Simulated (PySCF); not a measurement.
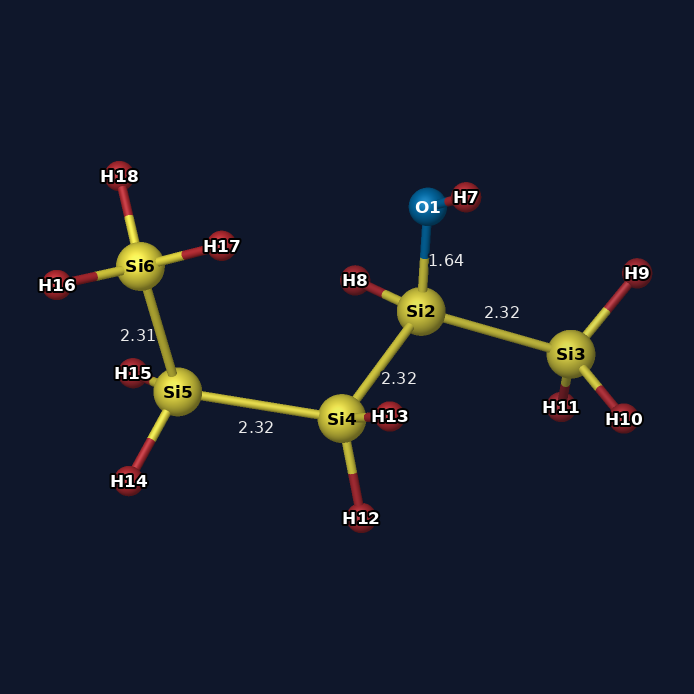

Bond lengths are marked in Å; every bond is drawn as one stick. Computed geometry: GFN2-xTB optimisation. No frequency run is at hand to confirm it as a minimum.

Assign a bond order to each marked bond.

Answer. O1–Si2 single; Si2–Si3 single; Si2–Si4 single; Si4–Si5 single; Si5–Si6 single.

Give the structure as SMILES.

Answer. O[Si@@H]([SiH3])[SiH2][SiH2][SiH3]

The TDDFT B3LYP/def2-SVPD run behind this (18 atoms in its input) took 92 s of wall time on one thread of Arm Neoverse N1, with a peak memory of 0.98 GiB. The host was shared with other jobs.
